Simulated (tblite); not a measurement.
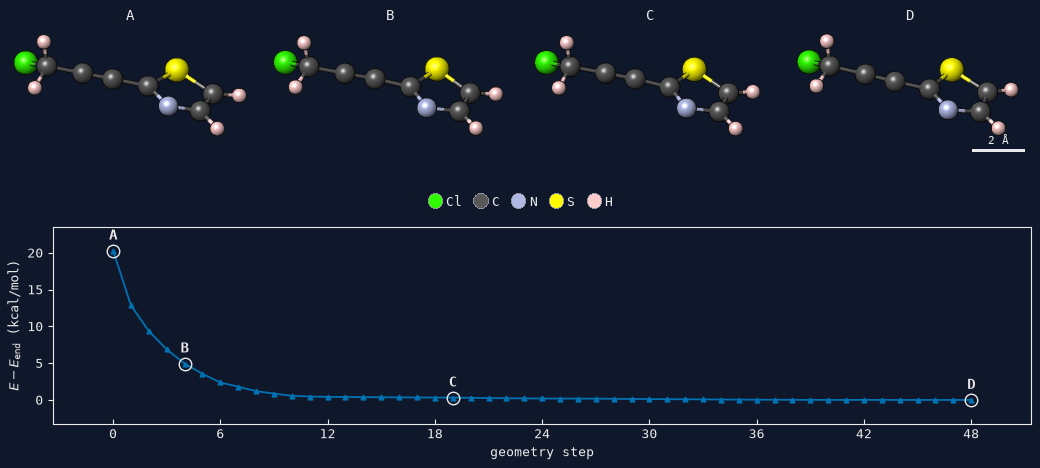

Frames of a relaxation of C6H4ClNS, marked on the history of the run. A ball-and-stick model, seen from a free direction.

Theory: tblite 0.8.0, GFN2-xTB geometry optimisation, gas phase. 

What happens along the run?

Answer. The largest move after the best rigid fit is that of an H atom, 0.41 Å. By element the largest moves are H 0.41 Å, N 0.24 Å, C 0.23 Å, S 0.21 Å, Cl 0.16 Å. Near-neighbour distances that change, for instance: C–S 1.780 → 1.716 Å, C–H 1.125 → 1.075 Å, C–N 1.297 → 1.346 Å, C–S 1.814 → 1.769 Å. Bond angles that change, for instance: N–C–S 101.3° → 113.9°, C–N–C 123.4° → 112.1°, C–C–S 131.3° → 120.0°. Over 48 geometry steps the energy falls by 20.3 kcal/mol. Cost: 0.6 s on 1 thread of Arm Neoverse N1 (shared host). From step 0 to 4: N and H atoms move most (0.14 Å), energy −15.3 kcal/mol. From step 4 to 19: an H atom moves most (0.16 Å), energy −4.63 kcal/mol. From step 19 to 48: a C atom moves most (0.16 Å), energy −0.31 kcal/mol.
